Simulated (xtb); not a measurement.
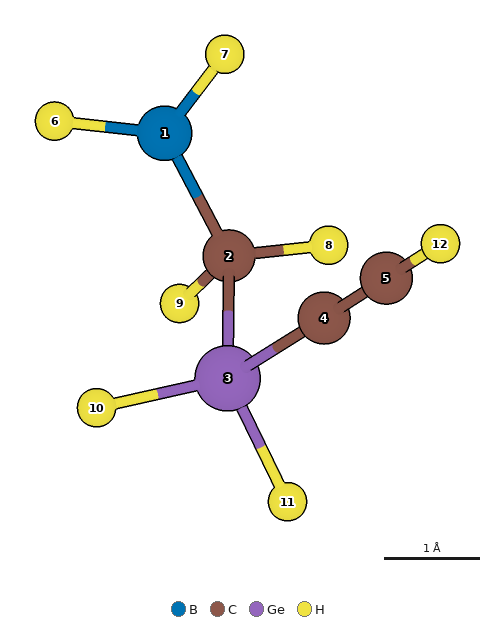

Fig. 1: The input geometry (ball-and-stick view, seen at a tilt; atoms are numbered from 1 in the order of the input). Sticks mark near contacts.

# Geometry relaxation, with input and output: C3H7BGe (part 1 of 3)

The run: geometry relaxation of C3H7BGe, SMILES B[CH2][GeH2][C]#C. Method and program: GFN2-xTB, GBSA solvent toluene (xtb 6.7.1).

The geometry was optimised with GFN2-xTB.

### The input (input.xyz)
```
12

B     -1.52178    -0.16497     1.14105
C     -0.64909    -1.21900     0.42007
Ge     1.10513    -0.35090     0.04491
C      0.91837     1.13115    -1.12777
C      0.77567     2.06093    -1.87766
H     -1.48102    -0.06493     2.30690
H     -2.18541     0.57393     0.52203
H     -1.02833    -1.54024    -0.55106
H     -0.41667    -2.10472     1.01258
H      1.80698     0.14043     1.28155
H      2.01831    -1.34011    -0.64127
H      0.65784     2.87843    -2.53132
```

### File xcontrol
```
$gbsa
   gbsagrid=normal
$end
```

Hardware: 1 thread of Intel Xeon @ 2.70GHz, 189 GiB of memory available, shared host.

Launch command:
```bash
xtb input.xyz --gfn 2 -I xcontrol --gbsa toluene -o | tee run.log
```

### Output
```
* xtb version 6.7.1
   ID    Z sym.   atoms
    1    5 B      1
    2    6 C      2, 4, 5
    3   32 Ge     3
    4    1 H      6-12

           -------------------------------------------------
          |                Calculation Setup                |
           -------------------------------------------------

          program call               : xtb input.xyz --gfn 2 -I xcontrol --gbsa toluene -o
          coordinate file            : input.xyz
          omp threads                :                     1

           -------------------------------------------------
          |                 G F N 2 - x T B                 |
           -------------------------------------------------

      * Hamiltonian:
        H0-scaling (s, p, d)           1.850000    2.230000    2.230000
        zeta-weighting                 0.500000
      * Dispersion:
        s8                             2.700000
        a1                             0.520000
        a2                             5.000000
        s9                             5.000000
      * Repulsion:
        kExp                           1.500000    1.000000
        rExp                           1.000000
      * Coulomb:
        alpha                          2.000000
        third order                    shell-resolved
        anisotropic                    true
        a3                             3.000000
        a5                             4.000000
        cn-shift                       1.200000
        cn-exp                         4.000000
        max-rad                        5.000000

      * Solvation model:               GBSA
        Solvent                        toluene
        Parameter file                 internal GFN2-xTB/GBSA
        Dielectric constant                7.0000E+00
        Reference state                gsolv [1 M gas/solution]
        Free energy shift                  4.5239E-03 Eh       2.8388E+00 kcal/mol
        Temperature                        2.9815E+02 K
        Density                            8.6700E-01 kg/L
        Solvent mass                       9.2140E+01 g/mol
        Interaction kernel             Still
        Born radius scaling (c1)           1.5686E+00
        Born radii integrator          GBOBC
        Born offset                        0.0000E+00 a0       0.0000E+00 AA
        H-bond correction              false
        Ion screening                  false
        Surface tension                    1.0000E-05 Eh       1.5569E+01 dyn/cm
        Grid points                               230 per atom

          ...................................................
          :                      SETUP                      :
          :.................................................:
          :  # basis functions                  33          :
          :  # atomic orbitals                  32          :
          :  # shells                           18          :
          :  # electrons                        26          :
          :  max. iterations                   250          :
          :  Hamiltonian                  GFN2-xTB          :
          :  restarted?                      false          :
          :  GBSA solvation                   true          :
          :  PC potential                    false          :
          :  electronic temp.          300.0000000     K    :
          :  accuracy                    1.0000000          :
          :  -> integral cutoff          0.2500000E+02      :
          :  -> integral neglect         0.1000000E-07      :
          :  -> SCF convergence          0.1000000E-05 Eh   :
          :  -> wf. convergence          0.1000000E-03 e    :
          :  Broyden damping             0.4000000          :
          :  net charge                          0          :
          :  unpaired electrons                  0          :
          ...................................................

 iter      E             dE          RMSdq      gap      omega  full diag
   1    -12.9492402 -0.129492E+02  0.926E+00    5.14       0.0  T
   2    -12.9817565 -0.325162E-01  0.110E+01    2.92       1.0  T
   3    -13.2764729 -0.294716E+00  0.572E+00    4.03       1.0  T
   4    -13.1719254  0.104548E+00  0.413E+00    3.65       1.0  T
   5    -13.2700612 -0.981359E-01  0.135E+00    4.45       1.0  T
   6    -13.2840055 -0.139443E-01  0.315E-01    4.55       1.0  T
   7    -13.2845936 -0.588028E-03  0.182E-01    4.43       1.0  T
   8    -13.2846660 -0.724170E-04  0.827E-02    4.46       1.0  T
   9    -13.2846862 -0.202527E-04  0.110E-02    4.44       2.6  T
  10    -13.2846856  0.587293E-06  0.120E-02    4.44       2.4  T
  11    -13.2846864 -0.782365E-06  0.184E-03    4.44      15.7  T
  12    -13.2846864 -0.511354E-08  0.139E-03    4.44      20.7  T
  13    -13.2846864 -0.587899E-08  0.286E-04    4.44     101.1  T
  14    -13.2846864 -0.306560E-09  0.330E-05    4.44     875.0  T

   *** convergence criteria satisfied after 14 iterations ***

         #    Occupation            Energy/Eh            Energy/eV
      -------------------------------------------------------------
         1        2.0000           -0.6376588             -17.3516
       ...           ...                  ...                  ...
         7        2.0000           -0.4517125             -12.2917
         8        2.0000           -0.4435720             -12.0702
         9        2.0000           -0.4375408             -11.9061
        10        2.0000           -0.4281755             -11.6512
        11        2.0000           -0.4208661             -11.4523
        12        2.0000           -0.4207900             -11.4503
        13        2.0000           -0.4096943             -11.1483 (HOMO)
        14                         -0.2464255              -6.7056 (LUMO)
        15                         -0.1946536              -5.2968
        16                         -0.1913238              -5.2062
        17                         -0.1014840              -2.7615
        18                         -0.0756508              -2.0586
       ...                                ...                  ...
        32                          1.3138461              35.7516
      -------------------------------------------------------------
                  HL-Gap            0.1632688 Eh            4.4428 eV
             Fermi-level           -0.3280599 Eh           -8.9270 eV

 SCC (total)                   0 d,  0 h,  0 min,  0.008 sec
 SCC setup                      ...        0 min,  0.000 sec (  3.646%)
 Dispersion                     ...        0 min,  0.000 sec (  0.777%)
 classical contributions        ...        0 min,  0.000 sec (  0.223%)
 integral evaluation            ...        0 min,  0.001 sec ( 13.378%)
 iterations                     ...        0 min,  0.004 sec ( 52.498%)
 molecular gradient             ...        0 min,  0.002 sec ( 28.233%)
 printout                       ...        0 min,  0.000 sec (  1.109%)

         :::::::::::::::::::::::::::::::::::::::::::::::::::::
         ::                     SUMMARY                     ::
         :::::::::::::::::::::::::::::::::::::::::::::::::::::
         :: total energy             -13.052650772451 Eh    ::
         :: total w/o Gsasa/hb       -13.043836797919 Eh    ::
         :: gradient norm              0.002111868611 Eh/a0 ::
         :: HOMO-LUMO gap              4.442770350928 eV    ::
         ::.................................................::
         :: SCC energy               -13.284671308652 Eh    ::
         :: -> isotropic ES            0.019140822938 Eh    ::
         :: -> anisotropic ES          0.003281256373 Eh    ::
         :: -> anisotropic XC          0.010421791488 Eh    ::
         :: -> dispersion             -0.007033045994 Eh    ::
         :: -> Gsolv                  -0.009257390975 Eh    ::
         ::    -> Gelec               -0.000443416444 Eh    ::
         ::    -> Gsasa               -0.013337854403 Eh    ::
         ::    -> Ghb                  0.000000000000 Eh    ::
         ::    -> Gshift               0.004523879872 Eh    ::
         :: repulsion energy           0.232020536201 Eh    ::
         :: add. restraining           0.000000000000 Eh    ::
         :: total charge               0.000000000000 e     ::
         :::::::::::::::::::::::::::::::::::::::::::::::::::::

      -----------------------------------------------------------
     |                   =====================                   |
     |                        A N C O P T                        |
     |                   =====================                   |
     |               Approximate Normal Coordinate               |
     |                Rational Function Optimizer                |
      -----------------------------------------------------------
      -----------------------------------------------------------
     |                   =====================                   |
     |                        A N C O P T                        |
     |                   =====================                   |
     |               Approximate Normal Coordinate               |
     |                Rational Function Optimizer                |
      -----------------------------------------------------------

          ...................................................
          :                      SETUP                      :
          :.................................................:
          :   optimization level            normal          :
          :   max. optcycles                   200          :
          :   ANC micro-cycles                  20          :
          :   degrees of freedom                30          :
          :.................................................:
          :   RF solver                   davidson          :
          :   write xtbopt.log                true          :
          :   linear?                        false          :
          :   energy convergence         0.5000000E-05 Eh   :
          :   grad. convergence          0.1000000E-02 Eh/α :
          :   maxmium RF displ.          1.0000000          :
          :   Hlow (freq-cutoff)         0.1000000E-01      :
          :   Hmax (freq-cutoff)         5.0000000          :
          :   S6 in model hess.         20.0000000          :
          ...................................................

generating ANC from exact Hessian ...
Using Lindh-Hessian (1995)
 Shifting diagonal of input Hessian by    1.0125935761131150E-002
 Lowest  eigenvalues of input Hessian
    0.010000    0.000000    0.000000    0.000000    0.000000    0.000000
    0.000000    0.010318    0.011285    0.011825    0.013028    0.015086
    0.018680    0.020827    0.024879    0.027275    0.033317    0.035739
 Highest eigenvalues
    0.734304    0.787445    0.878574    1.078659    1.134181    2.365731

........................................................................
.............................. CYCLE    1 ..............................
........................................................................

 iter      E             dE          RMSdq      gap      omega  full diag
   1    -13.2846864 -0.132847E+02  0.107E-05    4.44       0.0  T
   2    -13.2846864 -0.586198E-13  0.647E-06    4.44    4460.9  T
   3    -13.2846864  0.195399E-13  0.423E-06    4.44    6829.4  T
     SCC iter.                  ...        0 min,  0.002 sec
     gradient                   ...        0 min,  0.002 sec
 * total energy  :   -13.0526508 Eh     change       -0.2975398E-11 Eh
   gradient norm :     0.0021090 Eh/α   predicted     0.0000000E+00 (-100.00%)
   displ. norm   :     0.0229934 α      lambda       -0.2274821E-04
   maximum displ.:     0.0110222 α      in ANC's #4, #14, #12, ...

........................................................................
.............................. CYCLE    2 ..............................
........................................................................

 iter      E             dE          RMSdq      gap      omega  full diag
   1    -13.2839251 -0.132839E+02  0.602E-02    4.44       0.0  T
   2    -13.2839252 -0.163429E-06  0.357E-02    4.44       1.0  T
   3    -13.2839247  0.477701E-06  0.128E-02    4.44       2.2  T
   4    -13.2839253 -0.541450E-06  0.432E-03    4.44       6.7  T
   5    -13.2839253  0.519271E-08  0.391E-03    4.44       7.4  T
   6    -13.2839253 -0.869187E-09  0.227E-03    4.44      12.7  T
   7    -13.2839253 -0.221064E-07  0.652E-04    4.44      44.3  T
   8    -13.2839253 -0.703499E-09  0.507E-04    4.44      56.9  T
     SCC iter.                  ...        0 min,  0.002 sec
     gradient                   ...        0 min,  0.002 sec
 * total energy  :   -13.0526608 Eh     change       -0.1004291E-04 Eh
   gradient norm :     0.0010926 Eh/α   predicted    -0.1138149E-04 (  13.33%)
   displ. norm   :     0.0397300 α      lambda       -0.1190941E-04
   maximum displ.:     0.0273486 α      in ANC's #4, #5, #6, ...

........................................................................
.............................. CYCLE    3 ..............................
........................................................................

 iter      E             dE          RMSdq      gap      omega  full diag
   1    -13.2833164 -0.132833E+02  0.105E-01    4.44       0.0  T
   2    -13.2833165 -0.870581E-07  0.652E-02    4.44       1.0  T
   3    -13.2833107  0.582340E-05  0.275E-02    4.44       1.0  T
   4    -13.2833168 -0.615685E-05  0.306E-03    4.44       9.4  T
   5    -13.2833168 -0.218692E-08  0.192E-03    4.44      15.0  T
   6    -13.2833168 -0.124679E-07  0.136E-03    4.44      21.3  T
   7    -13.2833168 -0.745264E-08  0.781E-04    4.44      37.0  T
   8    -13.2833168  0.314486E-10  0.353E-04    4.44      81.7  T
     SCC iter.                  ...        0 min,  0.003 sec
     gradient                   ...        0 min,  0.002 sec
 * total energy  :   -13.0526622 Eh     change       -0.1342976E-05 Eh
   gradient norm :     0.0014321 Eh/α   predicted    -0.5960170E-05 ( 343.80%)
   displ. norm   :     0.0169591 α      lambda       -0.8324919E-05
   maximum displ.:     0.0079581 α      in ANC's #12, #8, #9, ...

........................................................................
.............................. CYCLE    4 ..............................
........................................................................

 iter      E             dE          RMSdq      gap      omega  full diag
   1    -13.2838435 -0.132838E+02  0.642E-02    4.44       0.0  T
   2    -13.2838437 -0.116646E-06  0.356E-02    4.44       1.0  T
   3    -13.2838428  0.846308E-06  0.194E-02    4.44       1.5  T
   4    -13.2838437 -0.921655E-06  0.260E-03    4.44      11.1  T
   5    -13.2838438 -0.359120E-07  0.110E-03    4.44      26.2  T
   6    -13.2838438  0.561737E-08  0.792E-04    4.44      36.5  T
   7    -13.2838438 -0.624681E-08  0.222E-04    4.44     130.3  T
     SCC iter.                  ...        0 min,  0.002 sec
     gradient                   ...        0 min,  0.002 sec
 * total energy  :   -13.0526675 Eh     change       -0.5379843E-05 Eh
   gradient norm :     0.0006781 Eh/α   predicted    -0.4161749E-05 ( -22.64%)
   displ. norm   :     0.0163525 α      lambda       -0.2320266E-05
   maximum displ.:     0.0112721 α      in ANC's #2, #1, #3, ...

........................................................................
.............................. CYCLE    5 ..............................
........................................................................

 iter      E             dE          RMSdq      gap      omega  full diag
   1    -13.2839401 -0.132839E+02  0.321E-02    4.44       0.0  T
   2    -13.2839401 -0.132887E-07  0.184E-02    4.44       1.6  T
   3    -13.2839397  0.412821E-06  0.112E-02    4.44       2.6  T
   4    -13.2839402 -0.445355E-06  0.136E-03    4.44      21.3  T
   5    -13.2839402  0.626553E-09  0.152E-03    4.44      19.0  T
   6    -13.2839402 -0.417605E-08  0.101E-03    4.44      28.7  T
   7    -13.2839402 -0.256720E-08  0.181E-04    4.44     159.9  T
   8    -13.2839402 -0.153671E-09  0.101E-04    4.44     284.9  T
     SCC iter.                  ...        0 min,  0.003 sec
     gradient                   ...        0 min,  0.002 sec
 * total energy  :   -13.0526685 Eh     change       -0.9447837E-06 Eh
   gradient norm :     0.0002853 Eh/α   predicted    -0.1160328E-05 (  22.81%)
   displ. norm   :     0.0144923 α      lambda       -0.1358398E-05
   maximum displ.:     0.0090424 α      in ANC's #4, #1, #3, ...

   *** GEOMETRY OPTIMIZATION CONVERGED AFTER 5 ITERATIONS ***

------------------------------------------------------------------------
 total energy gain   :        -0.0000177 Eh       -0.0111 kcal/mol
 total RMSD          :         0.0184722 a0        0.0098 Å
 total power (kW/mol):        -0.0092998 (step)   -1.4430 (real)
------------------------------------------------------------------------
```

Timing: the xtb run behind this (12 atoms in its input) needed 0.09 s of wall time on one thread of Intel Xeon at 2.7 GHz. The machine was shared with other jobs, which can slow a run.
